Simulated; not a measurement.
# Ionisation energy of four layers of 1T-ZrSSe

Four layers of 1T-ZrSSe between vacuum on both sides (PBE-D3(BJ), 12 × 12 k-points in the plane). The curve is the electrostatic potential energy of an electron, averaged over planes parallel to the surface; zero is the valence edge.

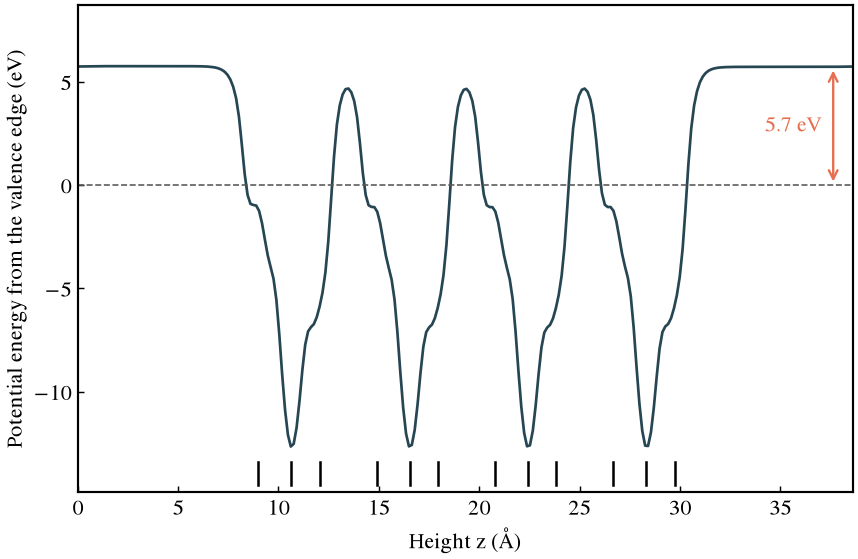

Away from the layers the potential is flat, and its height above the valence edge is the ionisation energy: 5.7 eV on the upper face and 5.8 eV on the lower one. The ticks at the foot mark the 12 atomic layers, 20.7 Å from the first to the last. Near the atoms the curve depends on how their cores are smoothed; only its flat parts count here. PBE puts the valence edge too high as a rule, so measured ionisation energies tend to be larger. The sheet is a model: the run doesn't tell whether it can be made.

Unless a measurement is named, the values are calculated.

Measured cost: 68 s on 4 threads of Arm Neoverse V1, shared host (SCF, bands and DOS, PBE-D3(BJ), ZrSeS, 12 atoms, k-mesh 12×12×1, cutoff 420 eV).
